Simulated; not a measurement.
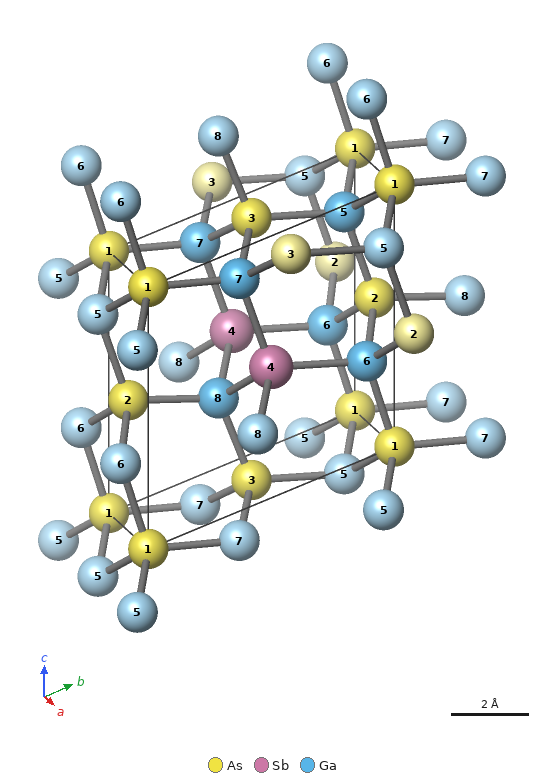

Figure 1. The structure (ball-and-stick view of the cell of the calculation, seen slightly off an axis; neighbours outside the cell are drawn fainter; atoms are numbered from 1 in the order of the input). An atom can appear more than once, as a periodic image. Near neighbours in the periodic cell (some may lie outside the picture): As has 4 Ga at 2.44 to 2.51 Å; Sb has 4 Ga at 2.57 to 2.60 Å; Ga has 4 As at 2.50 to 2.51 Å; Ga has 3 As at 2.47 to 2.48 Å and 1 Sb at 2.60 Å; Ga has 2 As at 2.44 Å and 2 Sb at 2.57 Å.

## Single-point calculation, with input and output: Ga4SbAs3 (part 1 of 2)

The run: single-point calculation of Ga4SbAs3 (Amm2, 8 atoms in the cell). Method and program: DFT, PBE with spin-orbit coupling, plane waves, PAW.

The structure was built on a prototype by a generator; it need not be a known phase. The geometry comes from this level: r2SCAN. Figures and captions count atoms from 1; the log counts them from 0 in places.

**Input**
```yaml
crystal:
  lattice:
    - [4.0953097923, 0.0, 0.0]
    - [0.0, 4.0948014473, 5.7850530932]
    - [0.0, -4.0948014473, 5.7850530932]
  atoms:
    - { symbol: As, position: [0.0, 0.0006871064, 0.0006871064] }
    - { symbol: As, position: [0.5, -0.0001716214, 0.4999389494] }
    - { symbol: As, position: [0.5, 0.4999389494, -0.0001716214] }
    - { symbol: Sb, position: [0.0, 0.4998498166, 0.4998498166] }
    - { symbol: Ga, position: [0.5, 0.8760568029, 0.8760568029] }
    - { symbol: Ga, position: [0.0, 0.8881468909, 0.3702349692] }
    - { symbol: Ga, position: [0.0, 0.3702349692, 0.8881468909] }
    - { symbol: Ga, position: [0.5, 0.3652570859, 0.3652570859] }
kpoints:
  mp_grid: { grid: [6, 4, 4] }
  band_path:
    path:
      - [0.0, 0.0, 0.0]
      - [0.0, 0.5, 0.5]
      - [0.0, 0.6247461723, 0.3752538277]
      - [0.0, 0.3752538277, -0.3752538277]
      - [0.5, 0.0, 0.0]
      - [0.5, 0.3752538277, -0.3752538277]
      - [0.5, 0.6247461723, 0.3752538277]
      - [0.5, 0.5, 0.5]
      - [0.0, 0.5, 0.0]
      - [0.0, 0.0375253828, -0.0375253828]
      - [0.0, 0.05, 0.0]
    npoints: 1
hamiltonian:
  xc: pbe
scf:
  occupations: { method: fermi_dirac, width: 0.02 }
  n_extra_bands: 12
magnetization:
  noncollinear: true
  spin_orbit: true
output:
  forces: true
  stress: true
  eigenvalues: true
  write_density: true
  write_potential: true
  elf: true
  volumetric_format: npy
```

Machine: 4 threads of Arm Neoverse V1, 24 GiB of memory available, shared host.

Run as:
```bash
dft run input.yaml --threads 4 --pin off --max-ram 6451MiB --backend cpu --events-out ev --progress --plain --runs-dir out
```

**Log**
```
scf.n_extra_bands = 12 over 112 filled bands (N_el = 112.0): the run solves 124 bands
Engine: dft, aarch64-unknown-linux-gnu
Pseudopotentials: kind: paw_fr
Pseudopotential: As, paw_fr, valence charge 15, recommended cutoff 420 eV (normal), As.paw#standard-fr
Pseudopotential: Sb, paw_fr, valence charge 15, recommended cutoff 420 eV (normal), Sb.paw#standard-fr
Pseudopotential: Ga, paw_fr, valence charge 13, recommended cutoff 420 eV (normal), Ga.paw#standard-fr
Functional definition: PBE
  parameter kappa = 0.804
  parameter beta = 0.06672455060314922
  exchange = pbe_x(kappa = kappa, mu = beta*pi^2/3)
  correlation = pbe_c(beta = beta)
non-collinear run that drives no moment, with spin-orbit: no starting moment large enough to seed its density (crystal.atoms[].spin), no starting occupations that ask for one, no magnetisation constraint and no magnetic field, so the semilocal B_xc is pinned to zero
Crystal: 8 atoms, lattice volume = 194.025 Å³
Basis set: ecut = 420 eV, 3811 PW (Γ), exchange–correlation on 60×96×96 points (8 copies of the dense FFT grid, shifted against one another)
Bands: 124, of which v1, the nominal top of the filled ones, is band 112 counted from 1 (111 counted from 0)
Symmetry: 4 space group operations + 4 with time reversal
Magnetic group: BNS 38.188 (UNI 286), of the structure as read, at distance tolerance 5.8e-5 Å
k-points: 28 of 96 (time reversal used)
Projection manifold: j_resolved (fully-relativistic pseudo-atomic orbitals)
Non-local potential: As, projectors of the file, l = 0: 2, l = 1: 4, l = 2: 6, l = 3: 2
Non-local potential: Sb, projectors of the file, l = 0: 2, l = 1: 4, l = 2: 4, l = 3: 4
Non-local potential: Ga, projectors of the file, l = 0: 2, l = 1: 4, l = 2: 6, l = 3: 2
PAW form: soft (Blöchl's): semilocal exchange-correlation on the pseudo side does not see the compensation charge
PAW one-centre angular grid: As, 590 points (default); XC on 64 Gauss nodes
PAW one-centre angular grid: Sb, 590 points (default); XC on 96 Gauss nodes
PAW one-centre angular grid: Ga, 590 points (default); XC on 64 Gauss nodes
Initial density: superposition of atomic densities (chi_scale 0.1, normalization cell, long waves kept (reshape's long-wave potential 0.03 eV rms))
Initial wavefunctions: pseudopotential atomic-orbital guess
Functional: x = pbe(κ = 0.804, μ = 0.2195149727645171), c = pbe(β = 0.06672455060314922)
SCF iter   1: F=—  HF=-36190.560527 eV  |F-HF|=—  |Δ(HF+E_count)|=         —  Δρ=3.54e-2  dr2=1.77e0  dr2_m=0.00e0 (ungated)  ethr=3.10e-3  |M|=0.00e0 ∫|m|=0.00e0 μB  |m|>n=0.0e0 m-floor=0.0e0 τ_xc=0.0e0  β_m=0.30  ⟨swp⟩=6.6  Hψ=15817  notcnv=0
preconditioner: auto → Resta (q_TF=auto, 2.490 Å⁻¹)  ε∞=3.8  [insulator: Δε(μ)=0.046 eV  Ē_g=13.423 eV  σ=0.020 eV  W_gap=0.51  n_scr=56 (ndim 8)  ℏωp=22.6 eV  f_vac=0.003  D(μ)=0.39/eV (n_scr^D=0)  ε∞_Penn≈3.8]
spin=Noncollinear: Resta preconditioning applied to the charge; magnetization (m_x, m_y, m_z) channels mix plain (no charge-response kernel on spin).
SCF iter   2: F=—  HF=-36190.410217 eV  |F-HF|=—  |Δ(HF+E_count)|=   1.50e-1  Δρ=2.60e-2  dr2=1.02e0  dr2_m=0.00e0 (ungated)  ethr=1.58e-3  |M|=0.00e0 ∫|m|=0.00e0 μB  |m|>n=0.0e0 m-floor=0.0e0 τ_xc=0.0e0  β_m=0.65  ⟨swp⟩=1.9  Hψ=4295  notcnv=0  defer=107
SCF iter   3: F=—  HF=-36190.249401 eV  |F-HF|=—  |Δ(HF+E_count)|=   1.61e-1  Δρ=3.88e-3  dr2=3.40e-2  dr2_m=0.00e0 (ungated)  ethr=9.09e-4  |M|=0.00e0 ∫|m|=0.00e0 μB  |m|>n=0.0e0 m-floor=0.0e0 τ_xc=0.0e0  β_m=0.56  ⟨swp⟩=3.2  Hψ=5102  notcnv=0  defer=152
SCF iter   4: F=—  HF=-36190.231450 eV  |F-HF|=—  |Δ(HF+E_count)|=   1.80e-2  Δρ=2.01e-3  dr2=8.68e-3  dr2_m=0.00e0 (ungated)  ethr=3.04e-5  |M|=0.00e0 ∫|m|=0.00e0 μB  |m|>n=0.0e0 m-floor=0.0e0 τ_xc=0.0e0  β_m=0.78  ⟨swp⟩=2.5  Hψ=6030  notcnv=0  defer=148
SCF iter   5: F=—  HF=-36190.238539 eV  |F-HF|=—  |Δ(HF+E_count)|=   7.09e-3  Δρ=5.59e-4  dr2=8.93e-4  dr2_m=0.00e0 (ungated)  ethr=7.75e-6  |M|=0.00e0 ∫|m|=0.00e0 μB  |m|>n=0.0e0 m-floor=0.0e0 τ_xc=0.0e0  β_m=0.80  ⟨swp⟩=2.0  Hψ=4408  notcnv=0  defer=148
SCF iter   6: F=—  HF=-36190.239593 eV  |F-HF|=—  |Δ(HF+E_count)|=   1.05e-3  Δρ=2.00e-4  dr2=8.19e-5  dr2_m=0.00e0 (ungated)  ethr=7.97e-7  |M|=0.00e0 ∫|m|=0.00e0 μB  |m|>n=0.0e0 m-floor=0.0e0 τ_xc=0.0e0  β_m=0.74  ⟨swp⟩=2.0  Hψ=6634  notcnv=0  defer=148
SCF iter   7: F=—  HF=-36190.239758 eV  |F-HF|=—  |Δ(HF+E_count)|=   1.65e-4  Δρ=7.13e-5  dr2=7.60e-6  dr2_m=0.00e0 (ungated)  ethr=7.31e-8  |M|=0.00e0 ∫|m|=0.00e0 μB  |m|>n=0.0e0 m-floor=0.0e0 τ_xc=0.0e0  β_m=0.84  ⟨swp⟩=2.0  Hψ=6556  notcnv=0  defer=148
SCF iter   8: F=—  HF=-36190.239784 eV  |F-HF|=—  |Δ(HF+E_count)|=   2.65e-5  Δρ=2.49e-5  dr2=9.12e-7  dr2_m=0.00e0 (ungated)  ethr=6.79e-9  |M|=0.00e0 ∫|m|=0.00e0 μB  |m|>n=0.0e0 m-floor=0.0e0 τ_xc=0.0e0  β_m=0.75  ⟨swp⟩=2.0  Hψ=6462  notcnv=0  defer=148
SCF iter   9: F=—  HF=-36190.239785 eV  |F-HF|=—  |Δ(HF+E_count)|=   1.02e-6  Δρ=9.89e-6  dr2=1.51e-7  dr2_m=0.00e0 (ungated)  ethr=8.14e-10  |M|=0.00e0 ∫|m|=0.00e0 μB  |m|>n=0.0e0 m-floor=0.0e0 τ_xc=0.0e0  β_m=0.74  ⟨swp⟩=2.0  Hψ=5340  notcnv=0  defer=148
SCF iter  10: F=-36190.239786 eV  HF=-36190.239785 eV  |F-HF|=6.13e-8  |Δ(HF+E_count)|=   3.22e-7  Δρ=3.13e-6  dr2=2.43e-8  dr2_m=0.00e0 (ungated)  ethr=8.93e-11  |M|=0.00e0 ∫|m|=0.00e0 μB  |m|>n=0.0e0 m-floor=0.0e0 τ_xc=0.0e0  ⟨swp⟩=14.4  Hψ=27361  notcnv=0
SCF 1 converged in 10 iterations: F = -36190.239786 eV  dr2 = 2.43e-8
  greatest PAW one-centre occupation: 0.999 electrons in one spin orbital (limit 2), on the As atom at site 1 (counted from 0), in its partial waves of l = 2
```

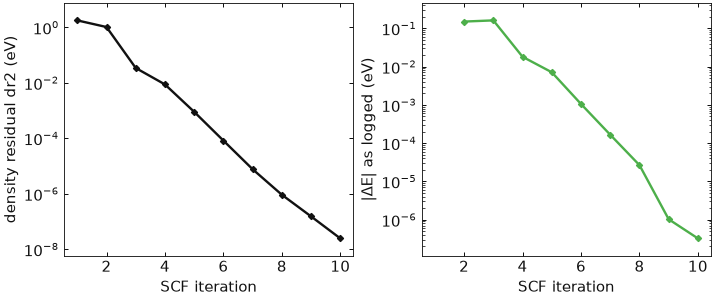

Figure 2. Convergence of the self-consistent field: density residual dr2 and size of the energy change against the SCF iteration. The residual falls at every step.

```
NSCF: frozen V_eff on 11 k-points
SCF converged after 10 iterations
Magnetization: |M| = 0.0000 μB,  M = (+0.0000, +0.0000, +0.0000) μB
Absolute magnetization: 0.0000 μB (∫|m|)
  site 0: m = (+0.0000, +0.0000, +0.0000) μB, |m| = 0.0000 μB  (R = 1.02 Å)
  site 1: m = (+0.0000, +0.0000, +0.0000) μB, |m| = 0.0000 μB  (R = 1.01 Å)
  site 2: m = (+0.0000, +0.0000, +0.0000) μB, |m| = 0.0000 μB  (R = 1.01 Å)
  site 3: m = (+0.0000, +0.0000, +0.0000) μB, |m| = 0.0000 μB  (R = 1.06 Å)
  site 4: m = (+0.0000, +0.0000, +0.0000) μB, |m| = 0.0000 μB  (R = 1.03 Å)
  site 5: m = (+0.0000, +0.0000, +0.0000) μB, |m| = 0.0000 μB  (R = 1.02 Å)
  site 6: m = (+0.0000, +0.0000, +0.0000) μB, |m| = 0.0000 μB  (R = 1.02 Å)
  site 7: m = (+0.0000, +0.0000, +0.0000) μB, |m| = 0.0000 μB  (R = 1.01 Å)
Free energy (F): -36190.239786 eV
Harris-Foulkes:  -36190.239785 eV  (|F-HF|=6.13e-8)
Internal energy: -36190.239626 eV  (E = F + TS)
E sigma→0 (E₀):  -36190.239706 eV
Entropy (-TS):   -0.000159 eV (-0.020 meV/atom)
Fermi energy:    8.205662 eV
--- Per-component energies (eV) ---
  E_band       = -1208.837666
  E_kinetic    = 980.922343
  E_local      = -15764.912206  (includes V_loc(G=0)·N_el)
  E_nonlocal   = 51.812480
  E_hartree    = 7768.415168
  E_xc         = -652.585606
  E_vxc        = -566.079622  (∫ρ·V_xc dr)
  E_paw        = -18042.607479  (= ΣΔE_a)
  E_vpaw       = -1447.408993  (= ΣTr[D̂ρ^β])
  E_aug_tail   = -0.000475  (compensation charges beyond the density's cutoff)
  E_ewald      = -10531.283853
  E_smearing   = -0.000159  (= −TS)
  E_closure    = 0.000000  (closes the sum)
  Σ components = -36190.239786   (vs F -36190.239786, Δ=0.00e0)
--- Forces (eV/Å), atoms counted from 1 ---
  atom   1  As     0.00000000     0.00000000    -0.03022823
  atom   2  As     0.00000000    -0.04752642     0.00327595
  atom   3  As     0.00000000     0.04752642     0.00327595
  atom   4  Sb     0.00000000     0.00000000     0.04880215
  atom   5  Ga     0.00000000     0.00000000     0.00378809
  atom   6  Ga     0.00000000     0.03046930     0.01148965
  atom   7  Ga     0.00000000    -0.03046930     0.01148965
  atom   8  Ga     0.00000000     0.00000000    -0.05189661
  max |Σ_I F_I| component: 3.41e-6 eV/Å
--- Stress (GPa, compression-positive) ---
        2.547944       0.000000       0.000000
        0.000000       2.570761       0.000000
        0.000000       0.000000       2.561786
  P = ⅓ Tr σ = 2.5602 GPa (25.602 kbar)
--- Band table (eV; the first three rows and the last of 28) ---
  k-point 0: bands = ["-27.7852", "-27.7852", "-27.7788", "-27.7788", "-27.7551", "-27.7551", "-27.7549", "-27.7549", "-27.7480", "-27.7480", "-27.7479", "-27.7479", "-27.0601", "-27.0601", "-27.0547", "-27.0547", "-27.0500", "-27.0500", "-27.0304", "-27.0304", "-27.0301", "-27.0301", "-27.0239", "-27.0239", "-27.0235", "-27.0235", "-27.0194", "-27.0194", "-27.0193", "-27.0193", "-21.0920", "-21.0920", "-21.0877", "-21.0877", "-19.8637", "-19.8637", "-19.8499", "-19.8499", "-19.8454", "-19.8454", "-7.2722", "-7.2722", "-7.2599", "-7.2599", "-7.1547", "-7.1547", "-7.1472", "-7.1472", "-7.1366", "-7.1366", "-7.1276", "-7.1276", "-7.0296", "-7.0296", "-7.0173", "-7.0173", "-6.8309", "-6.8309", "-6.7972", "-6.7972", "-6.7842", "-6.7842", "-6.7133", "-6.7133", "-6.7077", "-6.7077", "-6.6764", "-6.6764", "-6.6613", "-6.6613", "-6.6597", "-6.6597", "-6.6541", "-6.6541", "-6.5903", "-6.5903", "-6.5494", "-6.5494", "-6.5375", "-6.5375", "-4.4739", "-4.4739", "-3.0323", "-3.0323", "-2.7258", "-2.7258", "-1.5387", "-1.5387", "1.1769", "1.1769", "1.3963", "1.3963", "1.4785", "1.4785", "5.2250", "5.2250", "5.3375", "5.3375", "6.5208", "6.5208", "6.6765", "6.6765", "6.8226", "6.8226", "7.0126", "7.0126", "7.7177", "7.7177", "7.9013", "7.9013", "8.1452", "8.1452", "8.2659", "8.2659", "8.5409", "8.5409", "9.0407", "9.0407", "9.3834", "9.3834", "9.6824", "9.6824", "11.3043", "11.3043"]
  k-point 1: bands = ["-27.7852", "-27.7852", "-27.7788", "-27.7788", "-27.7551", "-27.7550", "-27.7549", "-27.7549", "-27.7480", "-27.7480", "-27.7480", "-27.7479", "-27.0601", "-27.0601", "-27.0547", "-27.0547", "-27.0499", "-27.0499", "-27.0304", "-27.0304", "-27.0302", "-27.0301", "-27.0238", "-27.0238", "-27.0236", "-27.0235", "-27.0194", "-27.0194", "-27.0193", "-27.0193", "-21.0920", "-21.0920", "-21.0877", "-21.0877", "-19.8637", "-19.8637", "-19.8499", "-19.8499", "-19.8454", "-19.8454", "-7.2728", "-7.2719", "-7.2599", "-7.2597", "-7.1577", "-7.1573", "-7.1456", "-7.1392", "-7.1381", "-7.1345", "-7.1294", "-7.1270", "-7.0285", "-7.0274", "-7.0173", "-7.0169", "-6.8339", "-6.8333", "-6.7970", "-6.7961", "-6.7851", "-6.7837", "-6.7207", "-6.7195", "-6.7033", "-6.7006", "-6.6778", "-6.6724", "-6.6645", "-6.6635", "-6.6588", "-6.6582", "-6.6557", "-6.6539", "-6.5906", "-6.5900", "-6.5500", "-6.5497", "-6.5381", "-6.5375", "-4.3149", "-4.3148", "-3.2548", "-3.2540", "-2.7865", "-2.7858", "-1.7151", "-1.7146", "1.4233", "1.4433", "1.5701", "1.5848", "2.1795", "2.1832", "4.8401", "4.9018", "5.4297", "5.4388", "5.5946", "5.6330", "6.0902", "6.1134", "6.4001", "6.4076", "6.7815", "6.7834", "7.0066", "7.0082", "7.6731", "7.6759", "8.0239", "8.0245", "8.6831", "8.6840", "9.1941", "9.1969", "9.4710", "9.4800", "10.1310", "10.1366", "10.4622", "10.4786", "11.6978", "11.7007"]
  k-point 2: bands = ["-27.7852", "-27.7852", "-27.7788", "-27.7788", "-27.7550", "-27.7550", "-27.7550", "-27.7550", "-27.7480", "-27.7480", "-27.7479", "-27.7479", "-27.0601", "-27.0601", "-27.0547", "-27.0547", "-27.0499", "-27.0499", "-27.0303", "-27.0303", "-27.0302", "-27.0302", "-27.0237", "-27.0237", "-27.0237", "-27.0237", "-27.0194", "-27.0194", "-27.0194", "-27.0194", "-21.0920", "-21.0920", "-21.0877", "-21.0877", "-19.8637", "-19.8637", "-19.8499", "-19.8499", "-19.8454", "-19.8454", "-7.2725", "-7.2725", "-7.2597", "-7.2597", "-7.1591", "-7.1591", "-7.1415", "-7.1415", "-7.1328", "-7.1328", "-7.1295", "-7.1295", "-7.0264", "-7.0264", "-7.0169", "-7.0169", "-6.8363", "-6.8363", "-6.7960", "-6.7960", "-6.7846", "-6.7846", "-6.7241", "-6.7241", "-6.6993", "-6.6993", "-6.6732", "-6.6732", "-6.6665", "-6.6665", "-6.6577", "-6.6577", "-6.6555", "-6.6555", "-6.5903", "-6.5903", "-6.5502", "-6.5502", "-6.5382", "-6.5382", "-3.9839", "-3.9839", "-3.6968", "-3.6968", "-2.7748", "-2.7748", "-1.8677", "-1.8677", "1.6768", "1.6768", "1.7996", "1.7996", "3.7748", "3.7748", "3.8857", "3.8857", "4.7202", "4.7202", "4.8948", "4.8948", "5.7639", "5.7639", "5.9962", "5.9962", "6.9194", "6.9194", "7.1230", "7.1230", "7.4020", "7.4020", "7.7778", "7.7778", "8.8272", "8.8272", "9.3589", "9.3589", "9.8186", "9.8186", "10.3001", "10.3001", "12.1326", "12.1326", "12.1926", "12.1926"]
```

The run behind this (8 atoms in its input) took 2.2 min of wall time on 4 threads of Arm Neoverse V1. The machine was shared, and the program was a development build.
